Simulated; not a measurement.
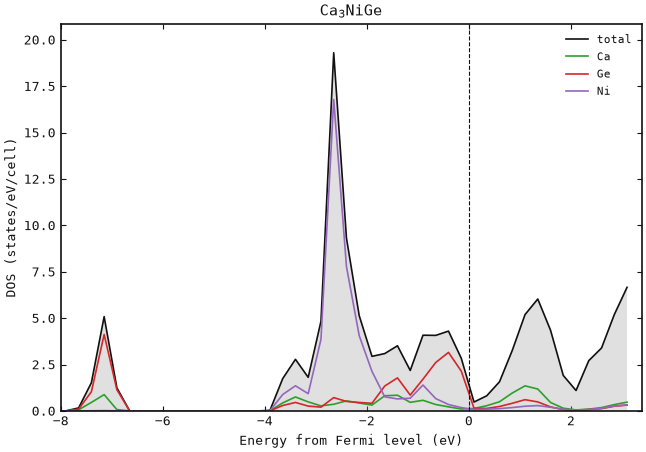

Density of states. Energies are counted from the Fermi level. The partial curves are projected on Löwdin-orthogonalised atomic shells; they sum to less than the total at higher energies, where shells without a projector contribute.

Input of the run:

```
crystal:
  lattice:
    - [4.771085, -0.016561, 0.010269]
    - [-0.016561, 4.793251, -0.01118]
    - [0.010269, -0.01118, 4.75904]
  atoms:
    - { symbol: Ni, position: [0.512224, 0.466369, 0.522517] }
    - { symbol: Ge, position: [0.040246, 0.031523, 0.951602] }
    - { symbol: Ca, position: [0.998616, 0.471213, 0.514475] }
    - { symbol: Ca, position: [0.540502, 0.959614, 0.512163] }
    - { symbol: Ca, position: [0.483742, 0.469301, 0.036303] }
kpoints:
  mp_grid: { grid: [4, 4, 4], shift: [0.0, 0.5, 0.0] }
magnetization:
  spin_polarized: false
scf:
  occupations: { method: fermi_dirac, width: 0.01 }
  lower_state_search: "off"
  max_iter: 200
hamiltonian:
  pseudopotentials: { kind: paw }
  xc: revpbe
basis:
  ecutwfc: 420
  fft_grid_basis: typed
output:
  forces: true
  stress: true
  eigenvalues: true
  populations: true
  elf: true
  write_potential: true
  volumetric_format: npy
  dos:
    e_range: [-12, 8]
    de: 0.05
    projected: { site_lists: { Ca: [Ca], Ge: [Ge], Ni: [Ni] } }
checkpoint:
  read: saved_state
```

Command:
```bash
dft run input.yaml --threads 2 --pin off --max-ram 2560MiB --backend cpu --events-out ev --progress --plain --runs-dir out
```

Question: What is the density of states at the Fermi level?

Answer: It is a metal. The density of states at the Fermi level isn't well fixed here: it changes fast, and within 0.3 eV it runs from 0.48 to 3.7 per eV and cell.

Question: Where is the tallest peak in the window, and which states make it?

Answer: The tallest peak in the window is at −2.7 eV; by projected weight it is Ni almost alone.

The run has no spin polarisation, so a magnetic state may lie lower. The structure was built from a prototype or by substitution, so it need not be a known phase. The atoms aren't at rest in this cell (largest force 1.2 eV/Å), so the relaxed material can differ. The cell is at 17 GPa in this functional.

Cost: the run behind this (5 atoms in its input) needed 21 s on 2 threads (processor not recorded). The program was a development build.
